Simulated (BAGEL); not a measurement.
# SiH3F (SiFH3): FCI/STO-3G (density fitting with qzvpp-jkfit)

Aim: the energy change on altering one bond length of SiH3F (SiFH3) at FCI/STO-3G (density fitting with qzvpp-jkfit), from 2 runs. 

Program for the calculation: BAGEL 1.2.2.

1 further run of the same task is left out (it didn't finish).

### Step 1. The structure to begin with

SiH3F has 5 atoms, charge 0, and is taken as a singlet. As SMILES, `[H][Si]([H])([H])F`. The shape is that of a GFN2-xTB optimisation.

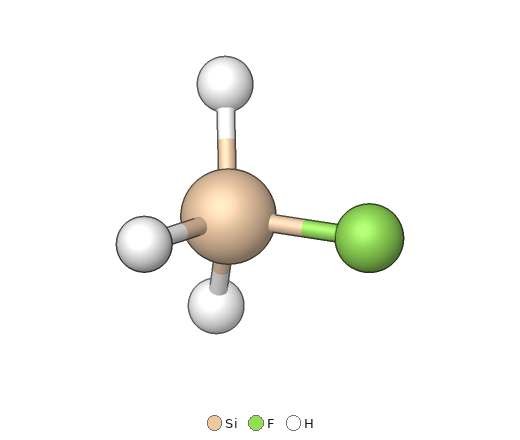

Viewed from a chosen angle; silicon light orange, fluorine green, hydrogen white.

### Step 2. The energy at FCI/STO-3G (density fitting with qzvpp-jkfit)

The input, input.json:

```json
{ "bagel" : [

{
  "title" : "molecule",
  "basis" : "sto-3g",
  "df_basis" : "qzvpp-jkfit",
  "angstrom" : true,
  "geometry" : [
    { "atom" : "Si", "xyz" : [      -0.000700,       0.001210,      -0.093590 ] },
    { "atom" : "F", "xyz" : [       0.010860,      -0.019140,       1.511980 ] },
    { "atom" : "H", "xyz" : [       1.400270,       0.011030,      -0.482220 ] },
    { "atom" : "H", "xyz" : [      -0.709280,       1.218920,      -0.453380 ] },
    { "atom" : "H", "xyz" : [      -0.701150,      -1.212020,      -0.482790 ] }
  ]
},

{
  "title" : "hf"
},

{
  "title" : "fci",
  "nstate" : 1,
  "ncore" : 6
}

]}
```

Started as:

```console
$ BAGEL_NUM_THREADS=1 BAGEL input.json > input.out
```

Output:

```text
* using 1 threads per process

  ===============================================================
  ===============================================================

  *** Geometry ***

  { "atom" : "Si", "xyz" : [     -0.001323,      0.002287,     -0.176859 ] },
  { "atom" : "F", "xyz" : [      0.020522,     -0.036169,      2.857228 ] },
  { "atom" : "H", "xyz" : [      2.646127,      0.020844,     -0.911264 ] },
  { "atom" : "H", "xyz" : [     -1.340345,      2.303425,     -0.856764 ] },
  { "atom" : "H", "xyz" : [     -1.324981,     -2.290386,     -0.912341 ] },

  Number of auxiliary basis functions:      259

  Since a DF basis is specified, we compute 2- and 3-index integrals:
    o Being stored without compression. Storage requirement is 0.001 GB

  Number of basis functions:       17
  Number of electrons      :       26

    * METHOD: MOLECULE                             0.10

  *** RHF ***

  === Nuclear Repulsion ===
    63.3395690178

      * DIIS with orbital gradients will be used.

  === RHF iteration (sto-3g) ===
      0       -385.33786156          0.01897385           0.01
      1       -385.38494303          0.00310955           0.01
      2       -385.38655114          0.00100917           0.01
      3       -385.38677924          0.00012758           0.01
      4       -385.38678273          0.00001374           0.01
      5       -385.38678275          0.00000135           0.01
      6       -385.38678275          0.00000011           0.01
      7       -385.38678275          0.00000001           0.01
    * SCF iteration converged.

    * Permanent dipole moment:
           (    0.004146,    -0.007170,     0.551756) a.u.

    * METHOD: HF                                   0.20

  ---------------------------
        FCI calculation
  ---------------------------

  Performs exactly the same way as Knowles & Handy 1984 CPL

  o alpha-beta strings
      length:           660
  o size of the space
      determinant space:  108900
      spin-adapted space: 32670

  o single displacement lists (alpha)
      length:         11550
  o single displacement lists (beta)
      length:         11550

     guess   0:   closed 1111111....          open ...........

  === FCI iteration ===

      0  0      -385.38678275     1.03e-03      0.35
      1  0      -385.45635935     4.21e-04      0.41
      2  0      -385.46303375     1.99e-04      0.43
      3  0      -385.46431986     8.83e-05      0.33
      4  0      -385.46451434     3.66e-05      0.35
      5  0      -385.46454496     1.54e-05      0.40
      6  0      -385.46454995     6.09e-06      0.37
      7  0      -385.46455071     2.35e-06      0.33
      8  0      -385.46455081     1.03e-06      0.49
      9  0      -385.46455083     3.42e-07      0.39
     10  0      -385.46455083     1.51e-07      0.31
     11  0      -385.46455083     5.70e-08      0.32
     12  0      -385.46455083     2.35e-08      0.34
     13  0      -385.46455083     9.80e-09      0.34
     14  0      -385.46455083     3.93e-09      0.33
     15  0      -385.46455083     1.61e-09      0.33
     16  0      -385.46455083     5.88e-10      0.37
     17  0      -385.46455083     2.17e-10      0.31
     18  0 *    -385.46455083     7.75e-11      0.30

     * ci vector, state   0, <S^2> = 0.0000
       2222222....     0.9718965289
       2222.22.2..    -0.0713607270

    * METHOD: FCI                                  6.96

  ===============================================================
```

Run time: 7.8 s. Hardware: 1 thread of Intel Xeon at 2.50GHz (Skylake/Cascade Lake), shared host.

### Step 3. The distorted shape

The input, input.json:

```json
{ "bagel": [

{
  "title": "molecule",
  "basis": "sto-3g",
  "df_basis": "qzvpp-jkfit",
  "angstrom": "true",
  "geometry": [
    { "atom": "Si", "xyz": [   -1.681868,   -0.010574,    0.372767 ] },
    { "atom": "F", "xyz": [   -1.670308,   -0.030924,    1.978337 ] },
    { "atom": "H", "xyz": [    1.400270,    0.011030,   -0.482220 ] },
    { "atom": "H", "xyz": [   -2.390448,    1.207136,    0.012977 ] },
    { "atom": "H", "xyz": [   -2.382318,   -1.223804,   -0.016433 ] }
  ]
},
{ "title": "hf" },
{ "title": "fci", "nstate": 1, "ncore": 6 }

]}
```

Started as:

```console
$ BAGEL_NUM_THREADS=1 BAGEL input.json > input.out
```

Output:

```text
* using 1 threads per process

  ===============================================================
  ===============================================================

  *** Geometry ***

  { "atom" : "Si", "xyz" : [     -3.178270,     -0.019982,      0.704428 ] },
  { "atom" : "F", "xyz" : [     -3.156425,     -0.058438,      3.738515 ] },
  { "atom" : "H", "xyz" : [      2.646127,      0.020844,     -0.911264 ] },
  { "atom" : "H", "xyz" : [     -4.517292,      2.281156,      0.024523 ] },
  { "atom" : "H", "xyz" : [     -4.501929,     -2.312654,     -0.031054 ] },

  Number of auxiliary basis functions:      259

  Since a DF basis is specified, we compute 2- and 3-index integrals:
    o Being stored without compression. Storage requirement is 0.001 GB

  Number of basis functions:       17
  Number of electrons      :       26

    * METHOD: MOLECULE                             0.10

  *** RHF ***

  === Nuclear Repulsion ===
    59.6399837700

      * DIIS with orbital gradients will be used.

  === RHF iteration (sto-3g) ===
      0       -384.84484800          0.02827311           0.01
      1       -384.81601709          0.02718012           0.01
      2       -385.04365160          0.00918657           0.01
      3       -385.05839936          0.00296266           0.01
      4       -385.05978700          0.00069663           0.01
      5       -385.05985439          0.00025984           0.01
      6       -385.05986567          0.00001343           0.01
      7       -385.05986569          0.00000208           0.01
      8       -385.05986569          0.00000041           0.01
      9       -385.05986569          0.00000006           0.01
     10       -385.05986569          0.00000002           0.01
     11       -385.05986569          0.00000000           0.01
    * SCF iteration converged.

    * Permanent dipole moment:
           (    0.701617,    -0.000969,     0.243208) a.u.

    * METHOD: HF                                   0.29

  ---------------------------
        FCI calculation
  ---------------------------

  Performs exactly the same way as Knowles & Handy 1984 CPL

  o alpha-beta strings
      length:           660
  o size of the space
      determinant space:  108900
      spin-adapted space: 32670

  o single displacement lists (alpha)
      length:         11550
  o single displacement lists (beta)
      length:         11550

     guess   0:   closed 1111111....          open ...........

  === FCI iteration ===

      0  0      -385.05986569     1.18e-03      0.27
      1  0      -385.24252316     7.61e-04      0.30
      2  0      -385.27982448     3.91e-04      0.32
      3  0      -385.28963284     1.62e-04      0.30
      4  0      -385.29067122     8.50e-05      0.37
      5  0      -385.29091144     3.86e-05      0.35
      6  0      -385.29096515     2.06e-05      0.32
      7  0      -385.29097842     1.15e-05      0.34
      8  0      -385.29098334     6.60e-06      0.37
      9  0      -385.29098467     3.60e-06      0.38
     10  0      -385.29098503     1.97e-06      0.39
     11  0      -385.29098513     9.03e-07      0.33
     12  0      -385.29098515     3.74e-07      0.35
     13  0      -385.29098515     1.74e-07      0.35
     14  0      -385.29098515     7.03e-08      0.34
     15  0      -385.29098515     2.80e-08      0.38
     16  0      -385.29098515     1.23e-08      0.32
     17  0      -385.29098515     5.35e-09      0.29
     18  0      -385.29098515     2.28e-09      0.34
     19  0      -385.29098515     1.15e-09      0.27
    ** throwing out 1 trial vectors **
     20  0      -385.29098515     5.52e-10      0.27
    ** throwing out 1 trial vectors **
     21  0      -385.29098515     2.72e-10      0.28
    ** throwing out 1 trial vectors **
     22  0      -385.29098515     1.27e-10      0.27
    ** throwing out 1 trial vectors **
     23  0 *    -385.29098515     5.68e-11      0.26

     * ci vector, state   0, <S^2> = -0.0000
       2222222....    -0.7637336553
       222222.2...     0.5864219602
       222222ba...    -0.0921214614
       222222ab...    -0.0921214614

    * METHOD: FCI                                  7.89

  ===============================================================
```

Wall time 9 s (1 thread of Intel Xeon at 2.50GHz (Skylake/Cascade Lake), shared host).

### Step 4. Results

At FCI/STO-3G (density fitting with qzvpp-jkfit), 6 core orbitals frozen:

| quantity | value |
| --- | --- |
| first shape: total energy | -385.46455 Eh |
| distorted shape: total energy | -385.29099 Eh |
| energy change with the Si1–H3 bond stretched from 1.454 to 3.199 Å | 4.723 eV |

In words: With the Si1–H3 bond stretched from 1.454 to 3.199 Å the energy rises by 4.72 eV (456 kJ/mol). The first shape isn't relaxed at this level, so the change isn't measured from a minimum. The minimal basis adds a large error of its own.
